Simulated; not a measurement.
## Electronic structure of C3H9Cl3OSi2 in real space

```yaml
atoms:
  - { symbol: Si, position_ang: [-0.8697, -0.1400, -1.9418] }
  - { symbol: Cl, position_ang: [1.0069, 0.3756, -1.1986] }
  - { symbol: Cl, position_ang: [-1.4828, -1.7923, -0.8348] }
  - { symbol: Cl, position_ang: [-0.5629, -0.7507, -3.9090] }
  - { symbol: Si, position_ang: [-2.2984, 1.7271, -1.7626] }
  - { symbol: H, position_ang: [-3.3290, 1.4769, -0.7207] }
  - { symbol: H, position_ang: [-2.8993, 2.0550, -3.0807] }
  - { symbol: H, position_ang: [-1.4310, 2.8618, -1.3260] }
  - { symbol: O, position_ang: [-3.9357, -0.5704, -2.7553] }
  - { symbol: C, position_ang: [-4.5901, -1.5393, -3.0863] }
  - { symbol: C, position_ang: [-6.1018, -1.5351, -2.9958] }
  - { symbol: C, position_ang: [-3.9345, -2.8095, -3.5852] }
  - { symbol: H, position_ang: [-6.4495, -0.6297, -2.4817] }
  - { symbol: H, position_ang: [-6.5311, -1.5668, -4.0120] }
  - { symbol: H, position_ang: [-6.4636, -2.4345, -2.4706] }
  - { symbol: H, position_ang: [-2.9368, -2.5896, -3.9862] }
  - { symbol: H, position_ang: [-4.5521, -3.3265, -4.3353] }
  - { symbol: H, position_ang: [-3.8127, -3.4936, -2.7271] }
```

At this geometry the atoms fall into two loosely joined parts.

Theory: DFT B3LYP, Gaussian basis def2-SVP.

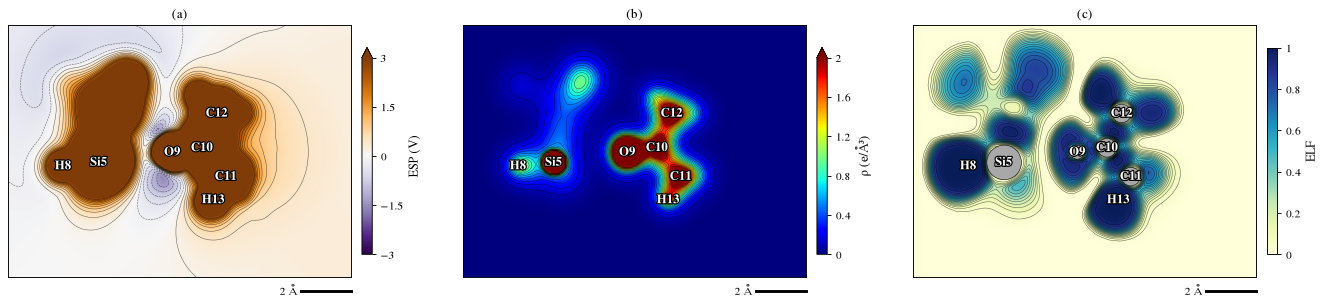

Figure 1. (a) molecular electrostatic potential; (b) electron density; (c) ELF on the plane of atoms O9, C10 and C11. Grey discs cover the atomic cores in the ELF map.

What do the fields say about this system?

Answer.
- The plane passes through Si, H, O and C nuclei.
- C–O (1.22 Å): ρ is about 3.3 e/Å³ halfway; the ELF peaks at about 0.85 between the atoms (a multiple bond).
- C–C (1.51 Å): ρ at the midpoint is about 1.7 e/Å³; the ELF peaks at about 0.95 between the atoms: localised, covalent bonding.
- C–H (1.10 Å): the density is about 1.9 e/Å³ at the midpoint; the ELF climbs to about 1 towards the hydrogen, as it does in any bond to H: an ordinary covalent bond to hydrogen.
- Si–H (1.49 Å): ρ at the midpoint is about 0.75 e/Å³; the ELF climbs to about 1 towards the hydrogen.
- The ELF also peaks beside O9, away from the bonds: lone-pair regions.
- In this plane, outside the dense part of the molecule, the potential is most negative (−1.5 V) near O9.

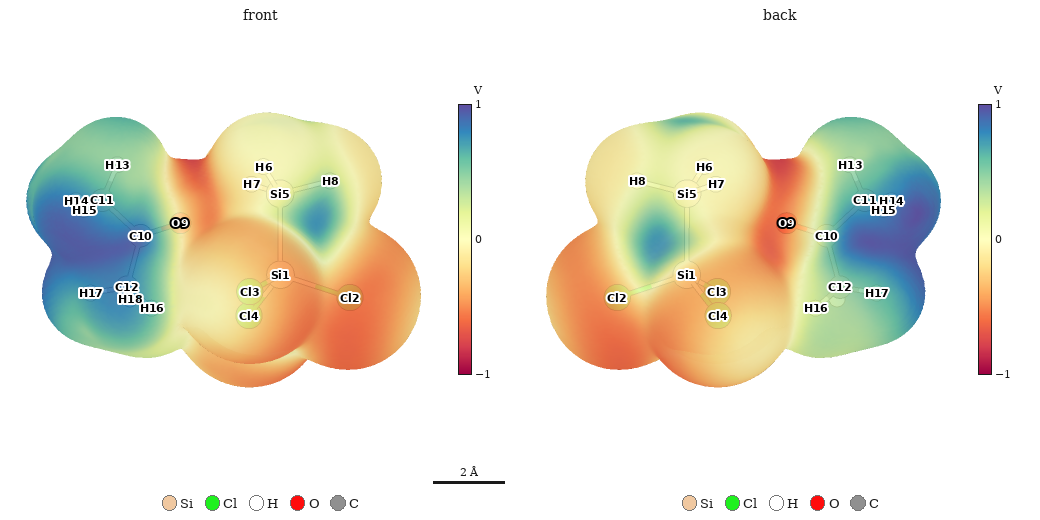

Figure 2. The molecular electrostatic potential painted on the density surface at 0.001 e/bohr³, seen from the front and from behind; the colour scale runs from red (negative) to blue (positive).

Describe the electrostatic potential map.

Answer. The most negative region (about −0.7 V, or −16 kcal/mol for a unit charge) lies over O9, the most positive (about +1.0 V, or +23 kcal/mol for a unit charge) over the C and H atoms.

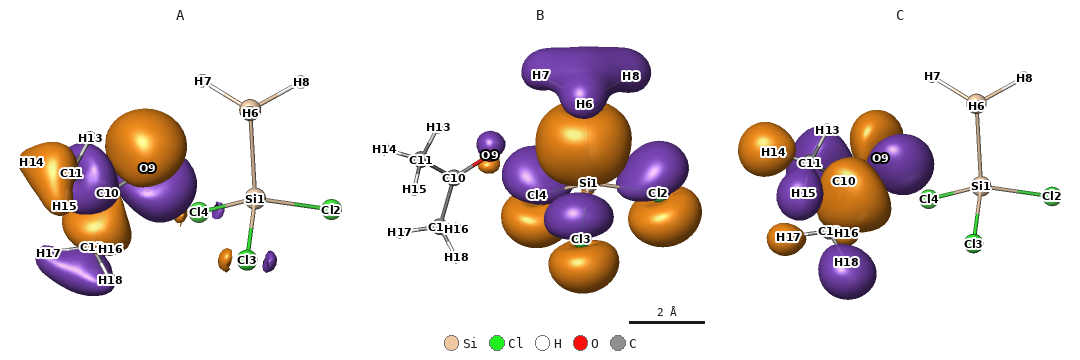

Figure 3. Three frontier orbitals at ±0.08 Å⁻³ᐟ² (orange and purple are the two phases), in no order.

Order the three orbitals by energy and name them.

Answer. B is the HOMO−1 (−7.93 eV). By Hirshfeld shares it lies mainly on Si5 (about 25 %), Si1 (about 20 %), Cl2 (about 20 %), Cl4 (about 15 %) and Cl3 (about 15 %). A is the HOMO (−7.30 eV). It lies mainly on O9 (about 60 %), C10 (about 10 %), C11 (about 10 %) and C12 (about 10 %). C is the LUMO (−0.92 eV). It lies mainly on C10 (about 40 %) and O9 (about 30 %); π-antibonding (π*) across C10–O9.

What is the HOMO–LUMO gap?

Answer. 6.38 eV between the orbital energies.

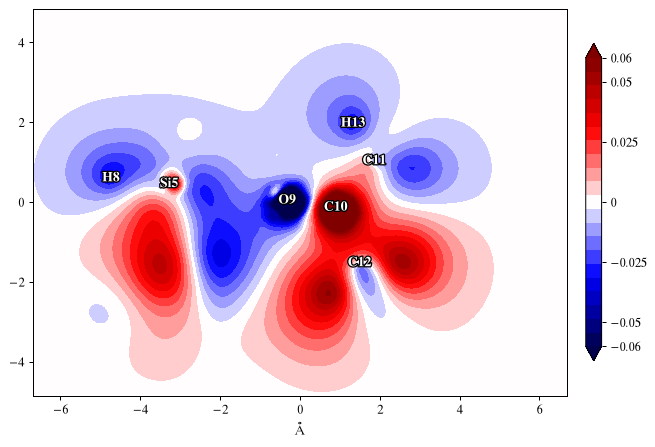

Figure 4. One frontier orbital on the plane of atoms O9, C10 and C12 (values in Å⁻³ᐟ²; the overall sign is arbitrary).

Which orbital is it: HOMO or LUMO?

Answer. The LUMO, at −0.92 eV. Its weight (Hirshfeld) is mainly on C10 (about 40 %) and O9 (about 30 %); π-antibonding (π*) across C10–O9.

The B3LYP relaxation behind this (18 atoms in its input) needed 8 min on 4 threads of Arm Neoverse V1, with a peak memory of 0.81 GiB. Launch command: `dft run input.yaml --threads 4 --pin off --max-ram 10240MiB --backend cpu --events-out ev --progress --plain --runs-dir out`. The host was shared, so the time is rough. The program was a development build.
